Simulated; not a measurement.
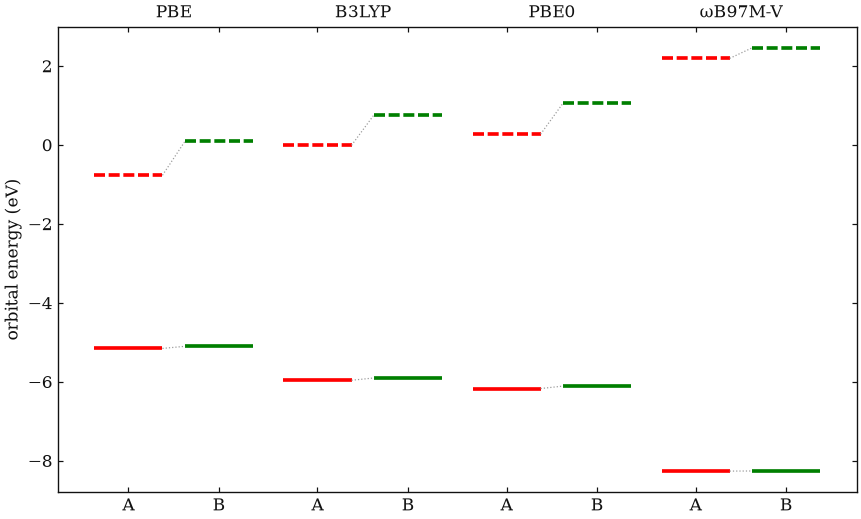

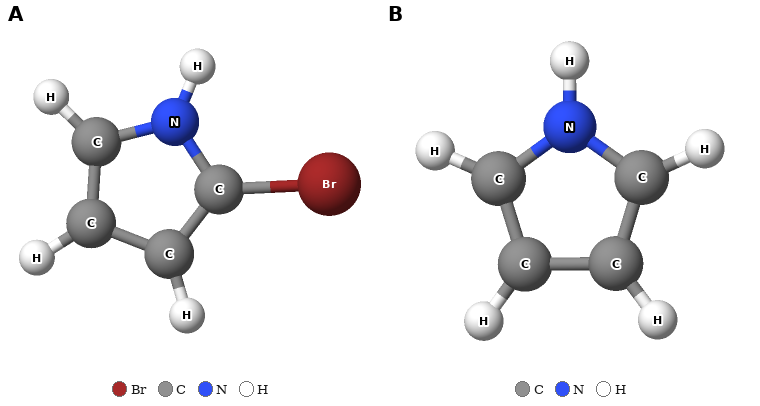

One change: A, C₄H₄BrN (SMILES Brc1ccc[nH]1), becomes B, C₄H₅N (SMILES c1cc[nH]c1). Br on C is replaced by H. HOMO (solid) and LUMO (dashed) computed in def2-TZVPP at PBE0-D4/def2-TZVP geometries, both minima by their frequencies, gas phase. Empty levels above zero depend strongly on the basis.

What does the change do to HOMO and LUMO?

Answer. PBE: the HOMO rises by 0.05 eV, the LUMO rises by 0.87 eV, and the separation goes from 4.39 to 5.20 eV. B3LYP: the HOMO rises by 0.06 eV, the LUMO rises by 0.78 eV, and the separation goes from 5.95 to 6.67 eV. PBE0: the HOMO rises by 0.06 eV, the LUMO rises by 0.79 eV, and the separation goes from 6.44 to 7.18 eV. ωB97M-V: the HOMO hardly moves, the LUMO rises by 0.27 eV, and the separation goes from 10.46 to 10.72 eV.

Do the functionals agree on the effect?

Answer. They agree on the direction for both levels; the HOMO shift lies between 0.00 and 0.06 eV and the LUMO shift between 0.27 and 0.87 eV, while the separations themselves differ by up to 6.1 eV between functionals.
